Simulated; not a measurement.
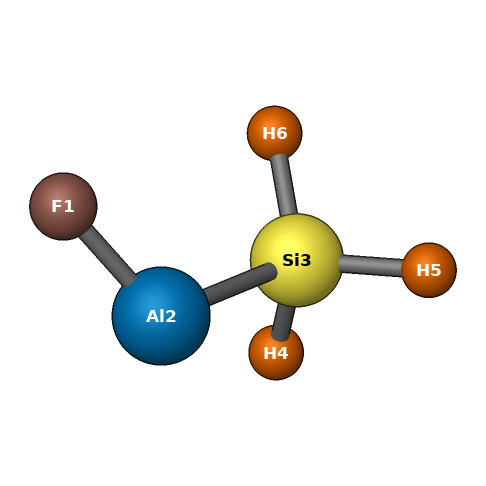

The questions are on Mulliken charges. The species is neutral and a spin doublet. Computed geometry: PBE0-D4/def2-TZVP optimisation. No frequency run is at hand to confirm it as a minimum. Level of theory: UKS PBE0-D4/def2-TZVP.

List the Mulliken charges.

```tsv
atom	value (e)
F1	−0.33
Al2	0.45
Si3	−0.10
H4	−0.01
H5	−0.01
H6	0.00
```

Mulliken values depend strongly on the basis set and can even reverse the polarity of a bond.

A run of the PBE0-D4/def2-TZVP relaxation behind this (6 atoms in its input) took 25 s of wall time on 2 threads of Intel Xeon Platinum 8259CL. The host was shared with other jobs. The program was a development build.
